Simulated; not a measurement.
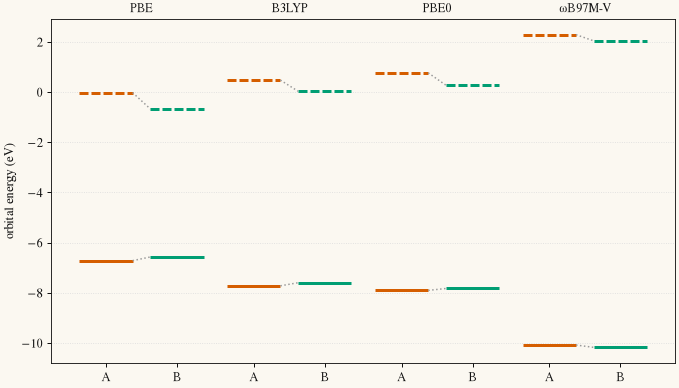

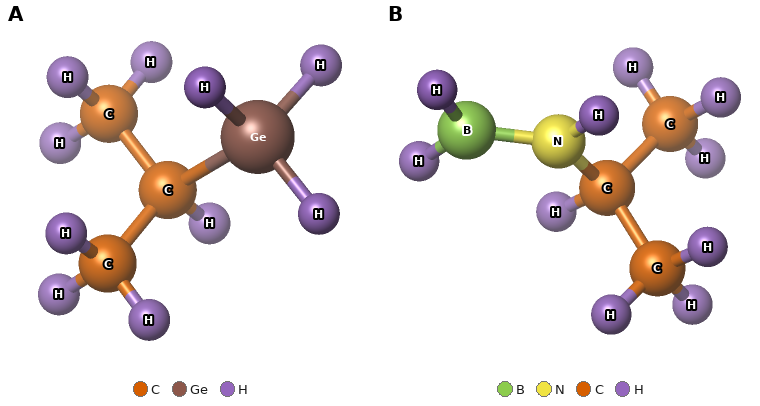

One change: A, C₃H₁₀Ge (SMILES C[CH](C)[GeH3]), becomes B, C₃H₁₀BN (SMILES BNC(C)C). GeH₃ on C is replaced by BNH₃ (bound through N). HOMO (solid) and LUMO (dashed) computed in def2-TZVPP at PBE0-D4/def2-TZVP geometries, both minima by their frequencies, gas phase. Empty levels above zero depend strongly on the basis.

**What does the change do to HOMO and LUMO?**

PBE: the HOMO rises by 0.15 eV, the LUMO falls by 0.65 eV, and the separation goes from 6.70 to 5.90 eV. B3LYP: the HOMO rises by 0.12 eV, the LUMO falls by 0.44 eV, and the separation goes from 8.20 to 7.63 eV. PBE0: the HOMO rises by 0.08 eV, the LUMO falls by 0.49 eV, and the separation goes from 8.67 to 8.10 eV. ωB97M-V: the HOMO falls by 0.09 eV, the LUMO falls by 0.25 eV, and the separation goes from 12.37 to 12.21 eV.

**Do the functionals agree on the effect?**

Not on every direction; the HOMO shift lies between −0.09 and 0.15 eV and the LUMO shift between −0.65 and −0.25 eV, while the separations themselves differ by up to 6.3 eV between functionals.

Note: one conformer of each flexible molecule.
